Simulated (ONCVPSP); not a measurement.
# Pseudopotential generation for tin: ONCV, PBEsol

Do these settings give a usable potential? It is generated, then checked for transferability, scattering, ghosts and hardness.

Method: ONCVPSP 4.0.1.1 (patched build), PBEsol, scalar-relativistic.

### Step 1. Starting point

The settings as typed:

- element: tin (Sn, Z = 50)
- type: optimised norm-conserving Vanderbilt (ONCV)
- frozen core: [Ar] 3d10
- valence charge: 22
- reference configuration: 4s2 4p6 4d10 5s2 5p2
- partial waves: 4s+5s: rc 1.50 bohr, ncon 4, nbas 8, qcut 7.5 1/bohr, 2 projectors; 4p+5p: rc 1.60 bohr, ncon 4, nbas 7, qcut 10 1/bohr, 2 projectors; 4d: rc 1.05 bohr, ncon 4, nbas 8, qcut 8.6 1/bohr, 1 projector
- local potential: polynomial inside 0.70 bohr (lpopt 1, dvloc0 -1 Ha)
- core correction: Teter function, fcfact 4.5, rcfact 1.05

### Step 2. Generating the potential

Sn.dat reads:

```
# ATOM AND REFERENCE CONFIGURATION
# atsym  z   nc   nv     iexc    psfile
  Sn 50.00    6    5  -116133      upf
#
#   n    l    f
    1    0    2.00
    2    0    2.00
    2    1    6.00
    3    0    2.00
    3    1    6.00
    3    2   10.00
    4    0    2.00
    4    1    6.00
    4    2   10.00
    5    0    2.00
    5    1    2.00
#
# PSEUDOPOTENTIAL AND OPTIMIZATION
# lmax
    2
#
#   l,   rc,      ep,       ncon, nbas, qcut
    0    1.50    0.00    4    8    7.50
    1    1.60    0.00    4    7   10.00
    2    1.05    0.00    4    8    8.60
#
# LOCAL POTENTIAL
# lloc, lpopt,  rc(5),   dvloc0
    4    1    0.70   -1.00
#
# VANDERBILT-KLEINMAN-BYLANDER PROJECTORs
# l, nproj, debl
    0    2    2.50
    1    2    0.50
    2    1    2.60
#
# MODEL CORE CHARGE
# icmod, fcfact, rcfact
    3    4.50    1.05
#
# LOG DERIVATIVE ANALYSIS
# epsh1, epsh2, depsh
   -6.00    5.00    0.04
#
# OUTPUT GRID
# rlmax, drl
    6.00    0.01
#
# TEST CONFIGURATIONS
# ncnf
    4
# nvcnf
#   n    l    f
    5
    4    0    2.00
    4    1    6.00
    4    2   10.00
    5    0    2.00
    5    1    1.00
#
    5
    4    0    2.00
    4    1    6.00
    4    2   10.00
    5    0    2.00
    5    1    0.00
#
    5
    4    0    2.00
    4    1    6.00
    4    2   10.00
    5    0    1.00
    5    1    0.00
#
    5
    4    0    2.00
    4    1    6.00
    4    2   10.00
    5    0    0.00
    5    1    0.00
#
```

Launch:

```console
$ oncvpsp.x < Sn.dat > Sn.out
```

Output in Sn.out (without the consistency checks and plot data):

```text
ONCVPSP  (Optimized Norm-Conservinng Vanderbilt PSeudopotential)
scalar-relativistic version 4.0.1.1, modified

#   n    l    f        energy (Ha)
    1    0    2.00    -1.0656935E+03
    2    0    2.00    -1.6089060E+02
    2    1    6.00    -1.4445614E+02
    3    0    2.00    -3.1038288E+01
    3    1    6.00    -2.5668682E+01
    3    2   10.00    -1.7396687E+01
    4    0    2.00    -4.9150172E+00
    4    1    6.00    -3.2914150E+00
    4    2   10.00    -9.4784630E-01
    5    0    2.00    -3.8937506E-01
    5    1    2.00    -1.3629713E-01

Reference configufation results
  iterations    25
  all-electron total energy (Ha)   -6.17445273D+03

Begin loop to  construct optimized pseudo wave functions
and semi-local pseudopoentials for all angular momenta

Calculating optimized projector #   1

 for l=   0

    Fraction of norm inside rc  0.981147
    Optimizing pswf for qcut=   7.51 a_B^-1,  ecut=  28.20 Ha
    Residual kinetic energy error=  1.93D-05 Ha

    Energy error per electron        Cutoff
         Ha          eV             Ha
         0.01000     0.27211        9.03
         0.00100     0.02721       19.94
         0.00010     0.00272       24.91
         0.00001     0.00027       45.21

Calculating optimized projector #   2

 for l=   0

    Fraction of norm inside rc  0.118764
    Optimizing pswf for qcut=   7.51 a_B^-1,  ecut=  28.20 Ha
    Residual kinetic energy error=  6.46D-05 Ha

    Energy error per electron        Cutoff
         Ha          eV             Ha
         0.01000     0.27211        8.23
         0.00100     0.02721       21.26
         0.00010     0.00272       27.11
         0.00001     0.00027       76.20

Calculating optimized projector #   1

 for l=   1

    Fraction of norm inside rc  0.973568
    Optimizing pswf for qcut=  10.00 a_B^-1,  ecut=  50.02 Ha
    Residual kinetic energy error=  3.18D-08 Ha

    Energy error per electron        Cutoff
         Ha          eV             Ha
         0.01000     0.27211       20.51
         0.00100     0.02721       26.20
         0.00010     0.00272       31.47
         0.00001     0.00027       36.33

Calculating optimized projector #   2

 for l=   1

    Fraction of norm inside rc  0.057375
    Optimizing pswf for qcut=  10.00 a_B^-1,  ecut=  50.02 Ha
    Residual kinetic energy error=  1.89D-08 Ha

    Energy error per electron        Cutoff
         Ha          eV             Ha
         0.01000     0.27211       14.29
         0.00100     0.02721       19.90
         0.00010     0.00272       24.54
         0.00001     0.00027       28.20

Calculating optimized projector #   1

 for l=   2

    Fraction of norm inside rc  0.520972
    Optimizing pswf for qcut=   8.60 a_B^-1,  ecut=  37.01 Ha
    Residual kinetic energy error=  4.34D-03 Ha

    Energy error per electron        Cutoff
         Ha          eV             Ha
         0.01000     0.27211       33.48
         0.00100     0.02721       64.17
         0.00010     0.00272      193.27
         0.00001     0.00027      224.62

Construct Vanderbilt / Kleinmman-Bylander projectors

B matrix Hermiticity error, ll=   0
   1   2    8.2353E-04

  Orthonormal projector coefficients  2.2349E+01  3.1764E+00

B matrix Hermiticity error, ll=   1
   1   2    3.6754E-04

  Orthonormal projector coefficients  1.5124E+01  1.8015E+00

Model core correction analysis
  based on d2Exc/dn_idn_j

d2excae - all-electron derivatives

   -3.436240D-02   -3.136655D-02   -2.332029D-02   -2.459391D-03
   -1.215150D-03
   -3.136667D-02   -2.965477D-02   -2.349016D-02   -2.931599D-03
   -1.300569D-03
   -2.332049D-02   -2.349026D-02   -2.212314D-02   -6.634839D-03
   -2.937229D-03
   -2.459383D-03   -2.931522D-03   -6.634348D-03   -2.565646D-02
   -2.043697D-02
   -1.215168D-03   -1.300568D-03   -2.937080D-03   -2.043546D-02
   -2.366443D-02

d2excps - pseudofunction derivatives with no core correction

   -4.917830D-02   -3.619539D-02   -2.418624D-02   -4.185200D-03
   -1.629080D-03
   -3.619639D-02   -3.367091D-02   -2.579327D-02   -3.414742D-03
   -1.564425D-03
   -2.418631D-02   -2.579339D-02   -2.408872D-02   -6.659324D-03
   -3.043547D-03
   -4.186458D-03   -3.414685D-03   -6.658835D-03   -2.582686D-02
   -2.046822D-02
   -1.629183D-03   -1.564433D-03   -3.043400D-03   -2.046671D-02
   -2.367901D-02

rms 2nd derivative error    3.494116E-03

rmatch, rhocmatch    0.5382   43.7868

Teter function model core charge with specified parameters

d2excps - pseudofunction derivatives with core correction

   -3.673192D-02   -3.235635D-02   -2.314711D-02   -2.866593D-03
   -1.377431D-03
   -3.235641D-02   -3.178266D-02   -2.517008D-02   -3.031119D-03
   -1.443398D-03
   -2.314723D-02   -2.517017D-02   -2.387175D-02   -6.558051D-03
   -3.003184D-03
   -2.866592D-03   -3.031046D-03   -6.557559D-03   -2.568647D-02
   -2.044312D-02
   -1.377451D-03   -1.443401D-03   -3.003037D-03   -2.044160D-02
   -2.367133D-02

rms 2nd derivative error    9.236919E-04

Pseudoatom total energy -215.424607

Diagnostic tests using Vanderbilt-Kleinman-Bylander pseudopotentials
  1 or more projectors used as specified by nproj input data

   l    rcore       rmatch      e in        delta e   norm test  slope test

   0   1.5058287   1.5515489  -4.9150172   0.0000046   1.0002590   1.0002270
   0   1.5058287   1.5515489  -0.3893751   0.0000047   1.0000524   1.0000429

   1   1.6082493   1.6570792  -3.2914150   0.0000041   1.0002346   1.0002230
   1   1.6082493   1.6570792  -0.1362971   0.0000053   1.0000439   1.0000337

   2   1.0517118   1.0836440  -0.9478463   0.0000013   1.0000047   1.0000328

 Testing for bound ghosts
   n   l    E NL Schr. Eq   E Basis Diag.   E Cutoff

   1   0       -4.915013       -4.915010    117.07
   2   0       -0.389370       -0.358327    117.07

   2   1       -3.291411       -3.291397     87.04
   3   1       -0.136292       -0.067431     87.04

   3   2       -0.947845       -0.939664    232.89

 Testing for highly-localized positive-energy ghosts
       l    <radius>/rc     E Basis Diag.   E Cutoff

       0        0.273671        1.906241    117.07  WARNING - GHOST(+)

Test configuration 0

   n   l     f        eae           eps        diff
   1   0  2.0000-1065.69347824
   2   0  2.0000 -160.89059943
   2   1  6.0000 -144.45613940
   3   0  2.0000  -31.03828804
   3   1  6.0000  -25.66868241
   3   2 10.0000  -17.39668670
   4   0  2.0000   -4.91501716   -4.91501251    4.64D-06
   4   1  6.0000   -3.29141499   -3.29141085    4.13D-06
   4   2 10.0000   -0.94784630   -0.94784502    1.28D-06
   5   0  2.0000   -0.38937506   -0.38937036    4.70D-06
   5   1  2.0000   -0.13629713   -0.13629184    5.29D-06

    Total energies and differences
      AE_ref= -6.17445273D+03  AE_tst= -6.17445273D+03  dif=  0.00D+00
      PS_ref= -2.15424607D+02  PS_tst= -2.15424607D+02  dif=  1.71D-13
      PSP excitation error= -1.71D-13

Test configuration 1

   n   l     f        eae           eps        diff
   1   0  2.0000-1065.99041963
   2   0  2.0000 -161.18606604
   2   1  6.0000 -144.75178297
   3   0  2.0000  -31.33337835
   3   1  6.0000  -25.96378595
   3   2 10.0000  -17.69174331
   4   0  2.0000   -5.20958599   -5.20959504   -9.06D-06
   4   1  6.0000   -3.58598489   -3.58598569   -8.02D-07
   4   2 10.0000   -1.24153490   -1.24152781    7.10D-06
   5   0  2.0000   -0.65725532   -0.65724454    1.08D-05
   5   1  1.0000   -0.37793877   -0.37792916    9.61D-06

    Total energies and differences
      AE_ref= -6.17445273D+03  AE_tst= -6.17419923D+03  dif=  2.54D-01
      PS_ref= -2.15424607D+02  PS_tst= -2.15171049D+02  dif=  2.54D-01
      PSP excitation error= -5.22D-05

Test configuration 2

   n   l     f        eae           eps        diff
   1   0  2.0000-1066.34438910
   2   0  2.0000 -161.53686060
   2   1  6.0000 -145.10293374
   3   0  2.0000  -31.68334140
   3   1  6.0000  -26.31377313
   3   2 10.0000  -18.04164109
   4   0  2.0000   -5.55811708   -5.55833676   -2.20D-04
   4   1  6.0000   -3.93439093   -3.93444815   -5.72D-05
   4   2 10.0000   -1.58772769   -1.58768997    3.77D-05
   5   0  2.0000   -0.96138521   -0.96138047    4.74D-06

    Total energies and differences
      AE_ref= -6.17445273D+03  AE_tst= -6.17368576D+03  dif=  7.67D-01
      PS_ref= -2.15424607D+02  PS_tst= -2.14657467D+02  dif=  7.67D-01
      PSP excitation error= -1.66D-04

Test configuration 3

   n   l     f        eae           eps        diff
   1   0  2.0000-1066.79646050
   2   0  2.0000 -161.98282791
   2   1  6.0000 -145.54927930
   3   0  2.0000  -32.12891357
   3   1  6.0000  -26.75933905
   3   2 10.0000  -18.48697200
   4   0  2.0000   -6.00107910   -6.00355571   -2.48D-03
   4   1  6.0000   -4.37663738   -4.37738077   -7.43D-04
   4   2 10.0000   -2.02339065   -2.02326409    1.27D-04
   5   0  1.0000   -1.32156417   -1.32184714   -2.83D-04

    Total energies and differences
      AE_ref= -6.17445273D+03  AE_tst= -6.17254596D+03  dif=  1.91D+00
      PS_ref= -2.15424607D+02  PS_tst= -2.13517343D+02  dif=  1.91D+00
      PSP excitation error= -4.95D-04

Test configuration 4

psatom: WARNING lschvkbb convergence error n,l,iter=   3   1   4
ea(ii),et,emin,emax -1.476387E-01 -1.624026E-01 -1.624026E-01 -1.624026E-01
run_config: WARNING for fully non-local PS atom, stg. 1
 WARNING no output for configuration 5
```

Run time: 5 s. Hardware: 1 thread of Neoverse-N1, shared host.

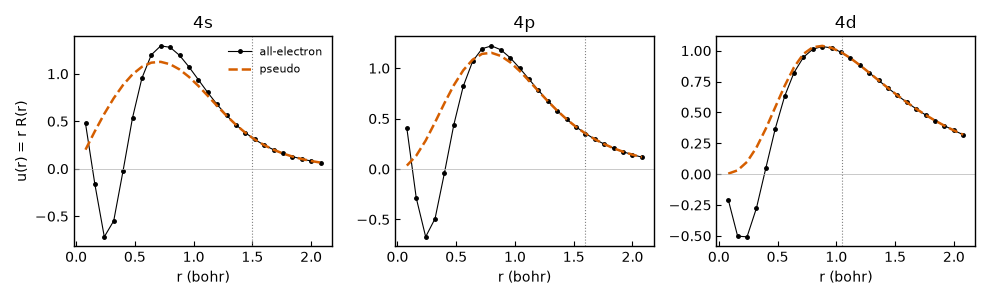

Bound waves of the atom and their pseudo partners (4s, 4p, 4d), with the matching radii dotted. The curves join 26 sampled radii, too few to resolve the innermost nodes.

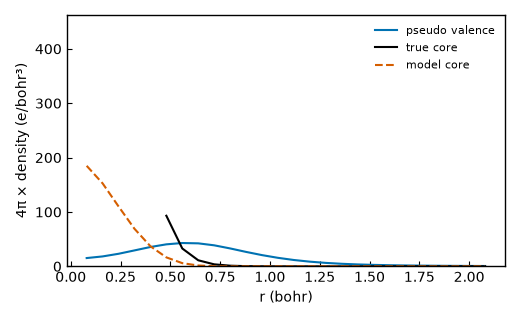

Valence density, true core and model core. The true core is left out near the nucleus, where the program caps it.

### Step 3. Transferability, from the output's test configurations

1 test gave no usable energy difference (4s2 4p6 4d10 5s0 5p0).

Energies count from the reference configuration 4s2 4p6 4d10 5s2 5p2; the error is all-electron less pseudo.

```csv
valence configuration,charge,ΔE all-electron (eV),error AE − PS (meV)
4s2 4p6 4d10 5s2 5p1,+1,6.898,-1.4
4s2 4p6 4d10 5s2 5p0,+2,20.870,-4.5
4s2 4p6 4d10 5s1 5p0,+3,51.886,-13
```

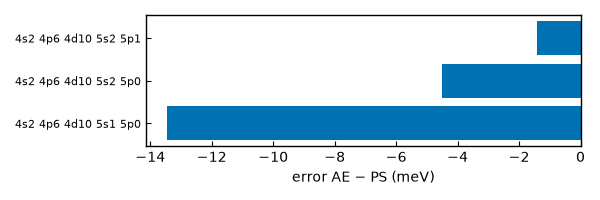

Error of the potential in each test configuration.

### Step 4. Does it scatter like the atom?

Taken from the files of the generation run. The phase is arctan(r·R′/R) of the radial function R, unwrapped, with energies in Ha. A pole is an energy at which the radial function vanishes at the test radius. The pseudo phase is shifted by a multiple of π to meet the all-electron one at the reference energy. Levels narrower than the energy grid can be missing from the poles. The last column is the largest difference on the grid between −0.5 and +0.5 Ha.

| channel | radius (bohr) | reference (Ha) | poles AE | poles PS | window around the reference with phases within 0.05 rad (Ha) | largest difference near zero (rad) |
| --- | --- | --- | --- | --- | --- | --- |
| s | 1.52 | -0.39 | -4.66 | -4.66, 1.91 | below 1.6 | 0.005 |
| p | 1.63 | -0.14 | -3.03 | -3.03 | the whole range | 0.000 |
| d | 1.06 | -0.95 | 3.43 | 3.28 | the whole range | 0.001 |

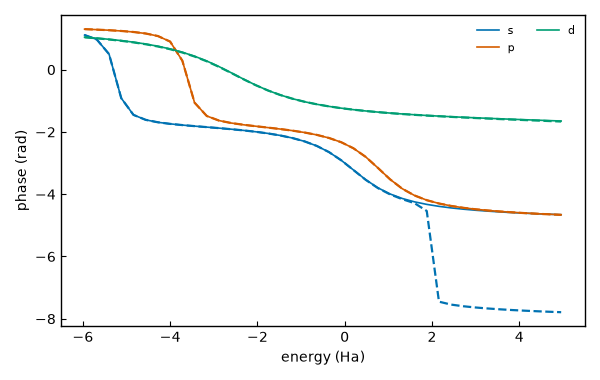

Phases by channel: all-electron solid, pseudo dashed.

### Step 5. Plane-wave cutoff and ghosts

From the same output: the cutoffs (Ha) at which the residual kinetic energy of the hardest occupied pseudo-wave falls to 1 and 0.1 mHa per electron are 64 Ha and 193 Ha.

The program's own ghost test: no bound ghost flagged; GHOST(+) flagged for s at 51.9 eV.

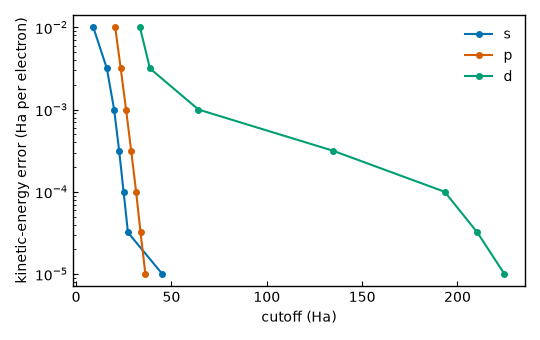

Convergence profile of the first projector's wave in each channel.

### Step 6. Summary of results

```
                                                quantity                                                value
  cutoffs for 1 and 0.1 mHa per electron, occupied waves                                     64 Ha and 193 Ha
                                            bound ghosts                                           none found
                                          GHOST(+) flags                                           s at 52 eV
                            largest test error (AE − PS)  -13 meV, for 4s2 4p6 4d10 5s1 5p0 (1 test unsolved)
largest phase difference near zero energy, channels read                                            0.005 rad
 rms error of d²Exc/dn², without and with the model core                                    3.49 and 0.92 mHa
```

What this shows: The worst unpolarised test, 4s2 4p6 4d10 5s1 5p0, is off by 13 meV on 51.9 eV; by total energies transferability rates as good where solved. Of the tests 1 gave no usable energy difference, which is a warning in itself. The potential is hard: the looser tolerance needs 64 Ha. The tighter tolerance needs 193 Ha, and converged work needs a cutoff nearer that. At the looser tolerance the 4d wave is the slowest; 4p needs 26 Ha. It is free of bound ghosts as far as tested. Near zero energy the phases of the channels with partial waves agree within 0.005 rad. The program also flags highly localised states, GHOST(+) (s). All of this concerns the isolated atom, not yet a solid.
